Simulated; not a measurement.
# 1T-MgCl₂ bilayer: how its atoms lie

1T-MgCl₂ bilayer; a = 3.623 Å in the plane. Cell and atoms were relaxed with PBE with D3(BJ) dispersion.

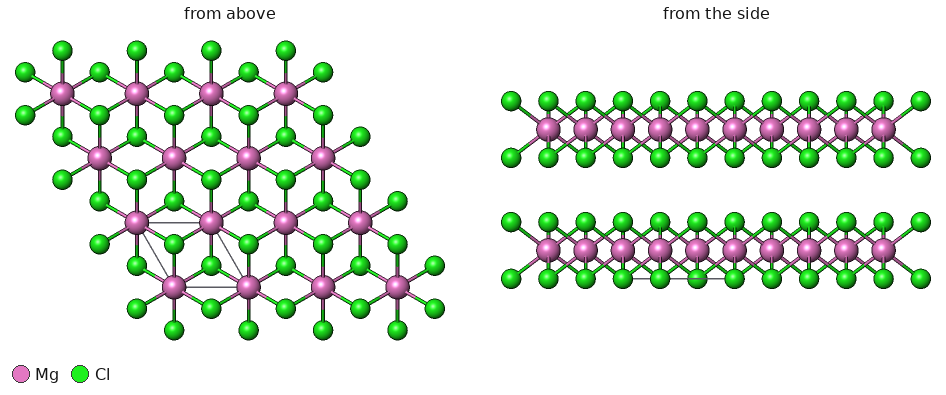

Two layers lie on one another. The gap between them, from the highest nuclei of one to the lowest of the next, measures 3.12 Å, and no bonds cross it. The closest atoms on its two sides are 3.76 Å apart. Each Mg has six Cl neighbours, 2.50–2.51 Å away, at the corners of an octahedron. Seen from above, the upper and lower neighbours of Mg show at different places, turned by about 60°, which tells the octahedron from a prism.

The run (cell relaxation, PBE-D3(BJ), MgCl2, 6 atoms, k-mesh 12×12×1, cutoff 420 eV) took 2 min on 2 threads of Arm Neoverse N1, shared host.
